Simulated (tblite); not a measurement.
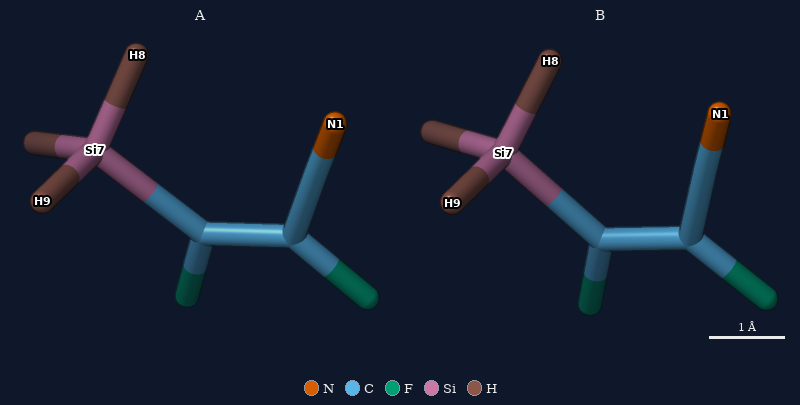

Two geometries of C3H3F2NSi, drawn at one scale. One is the start of a relaxation, the other its converged end. The picture is a stick view, seen from a free direction.

Computed with tblite 0.8.0, GFN2-xTB geometry optimisation, gas phase. 

> Which of the two is the end point?

Structure A is the relaxed one. The largest move after the best rigid fit is that of the N atom, 0.25 Å. Largest moves by element: N 0.25 Å, H 0.22 Å, C 0.15 Å, F 0.14 Å, Si 0.12 Å. Among the contacts that change: C–Si 1.846 → 1.907 Å, C–C 1.454 → 1.414 Å, C–N 1.167 → 1.146 Å, H–Si 1.478 → 1.462 Å. Among the angles between lasting bonds that change: C–C–Si 118.5° → 126.0°, C–Si–H 111.7° → 104.3°, F–C–Si 122.6° → 115.4°. After 36 geometry steps the energy has fallen by 20.1 kJ/mol.

Run time: the GFN2-xTB geometry optimisation behind this (10 atoms in its input) took 0.27 s (wall time) on one thread of Intel Xeon at 2.7 GHz, with a peak memory of 0.18 GiB. The host was shared with other jobs, which can slow a run.
